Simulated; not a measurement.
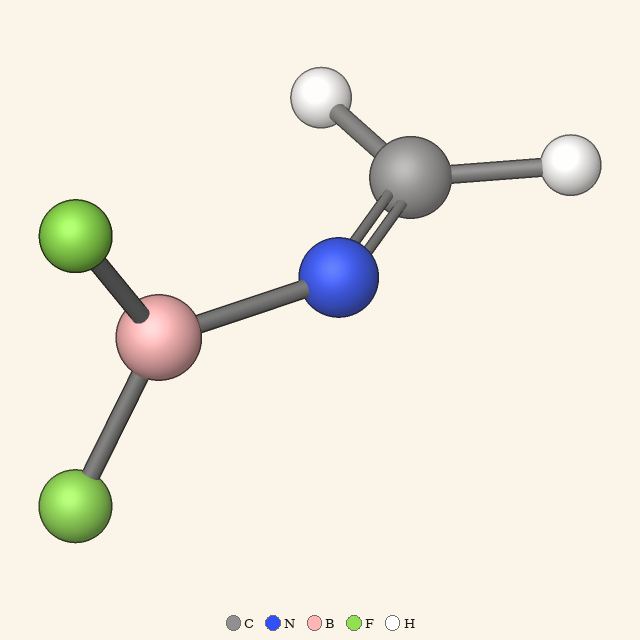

The geometry was computed by an optimisation with PBE0-D4/def2-TZVP.

Give the structural formula.

SMILES: C=NB(F)F

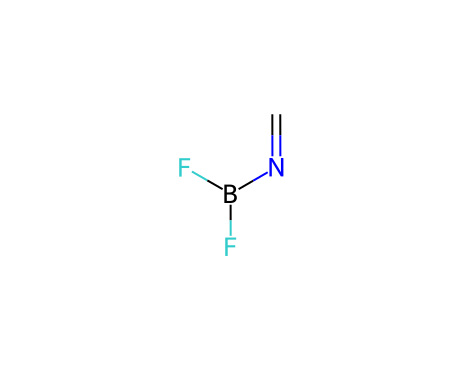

Run time: the PBE0-D4/def2-TZVP relaxation behind this (7 atoms in its input) took 28 s (wall time) on 2 threads of Arm Neoverse V2. The host was shared, so the time is rough. The program was a development build.
